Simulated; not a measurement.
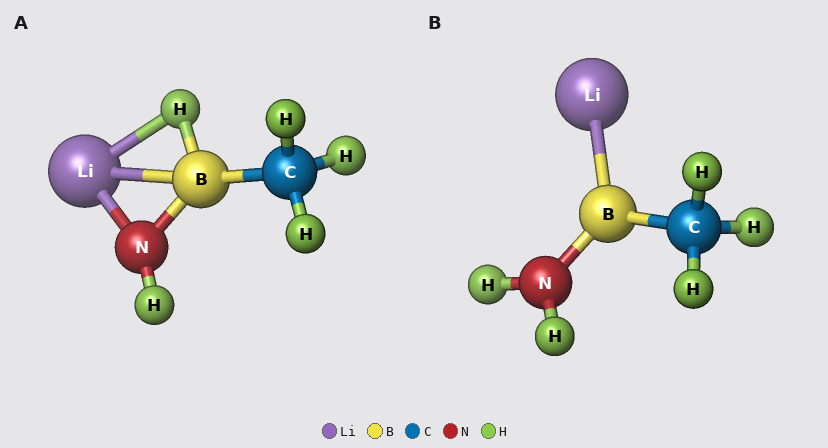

2 stationary structures of one formula. Geometries: PBE0-D4/def2-TZVP. Electronic energies: RHF-CCSD(T) (frozen core)/def2-TZVPP, without zero-point energy. No frequency run is at hand to confirm each as a minimum. Each is one conformer, not always the lowest.

> Which is lowest in energy, and by how much?

A is lowest; B lies 1.859 eV above it.

Run times: of two timed runs behind this (CCSD(T)/def2-TZVPP; inputs of 9 atoms), the shorter took 58 s of wall time and the longer 68 s, on 2 threads of Intel Xeon at 2.5 GHz. The hosts were shared, and the program was a development build.
